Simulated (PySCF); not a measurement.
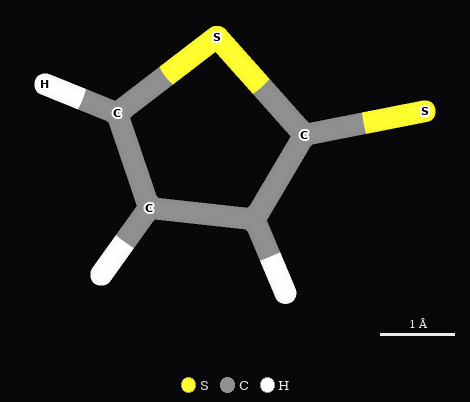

Fig. 1: The structure (stick view, seen on its broad side). Bond lengths as drawn: C–C 1.36 to 1.45 Å, C–H 1.07 to 1.13 Å and C–S 1.68 to 1.82 Å.

## Run report: C4H3S2 (charge −1), NMR shielding calculation

- system: C4H3S2, charge −1
- method: GIAO PBE0/pcSseg-1 NMR shielding, non-relativistic, gas phase (PySCF 2.14.0)

The geometry comes from this level: GFN2-xTB, MD frame at 1000 fs, 200 K. It belongs to a series of runs on one base structure; here: MD frame at 1000 fs, 200 K. Figures and captions count atoms from 1; the log counts them from 0 in places.

The input
```
{"job": {"kind": "nmr", "xc": "PBE0", "basis": "pcSseg-1", "pop": false}, "charge": -1, "multiplicity": 1}
S      2.487800     0.192500    -0.137600
C      0.836100     0.510400    -0.066400
C     -0.165300     0.307800    -0.966100
C     -1.480500     0.674100    -0.467500
C     -1.485400     1.290900     0.755900
S      0.121900     1.205500     1.451900
H     -0.086200    -0.221200    -1.919700
H     -2.390100     0.448500    -1.097000
H     -2.294800     1.581600     1.390300
```

The first line tells a small driver script what to run in PySCF; the rest is the geometry in Å.

Hardware: 1 CPU thread, shared host.

Launch command:
```bash
OMP_NUM_THREADS=1 python <driver script> task.json out
```

What the program printed
```
coarse grid: 9456 points
cycle   1  E = -950.0229546999  dE =  8.862e-01  |g| = 4.251e-01  |ddm| = 3.311e+00
cycle   2  E = -950.0071433028  dE =  1.581e-02  |g| = 5.042e-01  |ddm| = 1.719e+00
cycle   3  E = -950.0830263686  dE = -7.588e-02  |g| = 1.392e-01  |ddm| = 1.027e+00
cycle   4  E = -950.0882688231  dE = -5.242e-03  |g| = 4.733e-02  |ddm| = 2.097e-01
cycle   5  E = -950.0887656828  dE = -4.969e-04  |g| = 1.821e-02  |ddm| = 6.340e-02
cycle   6  E = -950.0888534951  dE = -8.781e-05  |g| = 4.515e-03  |ddm| = 3.219e-02
cycle   7  E = -950.0888578237  dE = -4.329e-06  |g| = 2.066e-03  |ddm| = 7.672e-03
final grid: 84440 points
cycle   8  E = -950.1301637164  dE = -1.593e-06  |g| = 1.121e-02  |ddm| = 2.727e-02
cycle   9  E = -950.1301065104  dE =  5.721e-05  |g| = 1.822e-02  |ddm| = 3.410e-02
cycle  10  E = -950.1301950692  dE = -8.856e-05  |g| = 1.451e-03  |ddm| = 2.491e-02
cycle  11  E = -950.1301956124  dE = -5.433e-07  |g| = 4.060e-04  |ddm| = 2.316e-03
cycle  12  E = -950.1301956544  dE = -4.201e-08  |g| = 1.152e-04  |ddm| = 5.788e-04
cycle  13  E = -950.1301956581  dE = -3.606e-09  |g| = 3.861e-05  |ddm| = 2.131e-04
cycle  14  E = -950.1301956585  dE = -4.211e-10  |g| = 1.039e-05  |ddm| = 6.306e-05
```

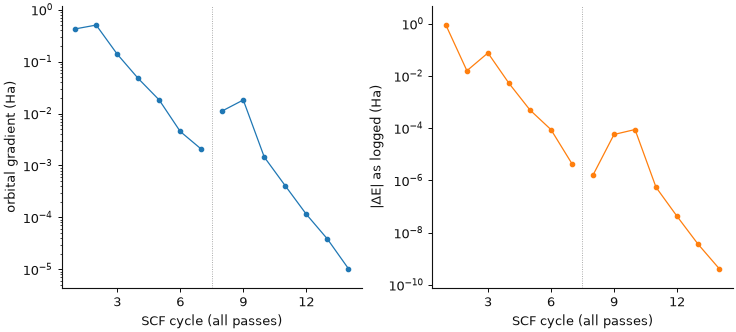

Fig. 2: Convergence of the self-consistent field: orbital gradient and size of the energy change against the SCF cycle. The dotted line marks the change from a coarse to the final integration grid. The first 7 cycles use a coarse grid, the final grid takes over at cycle 8, and the field converges after 14 cycles in all.

```
converged SCF energy = -950.1301956585

GIAO shielding tensors (ppm)
atom      isotropic    diamagn.    paramagn.     s11        s22        s33       span
  0 S      477.487    1056.653    -579.166    254.831    524.145    653.486    398.656
  1 C       -5.998     256.647    -262.645    -84.857     -9.566     76.427    161.284
  2 C       66.148     248.804    -182.656    -11.497     84.118    125.822    137.319
  3 C       50.276     253.381    -203.105    -34.944     53.883    131.889    166.833
  4 C       74.350     259.906    -185.556      0.085     86.041    136.923    136.838
  5 S      221.536    1055.967    -834.431    -40.470    306.090    398.990    439.459
  6 H       25.609      31.558      -5.948     23.450     25.845     27.534      4.083
  7 H       24.916      29.709      -4.792     22.807     24.556     27.386      4.579
  8 H       26.487      32.213      -5.726     24.133     25.572     29.756      5.623
```

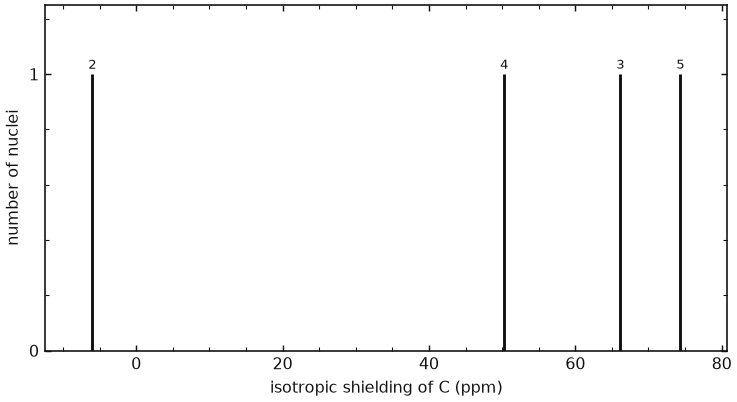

Fig. 3: Isotropic shieldings of the carbon nuclei in this fixed geometry, labelled by atom number; shielding grows to the right, so chemical shift grows to the left. The least shielded is C2 (−6.0 ppm), the most shielded C5 (74.3 ppm).

Summary

```csv
quantity,value
outcome,converged
total energy,−950.130196 hartree
HOMO,−0.26 eV
LUMO,4.26 eV
"isotropic shielding, S",221.5 to 477.5 ppm
"isotropic shielding, C",−6.0 to 74.3 ppm
"isotropic shielding, H",24.9 to 26.5 ppm
wall time,20 s
peak memory,0.64 GiB
```

Hardware: one thread of Intel Xeon at 2.5 GHz. The machine was shared with other jobs.
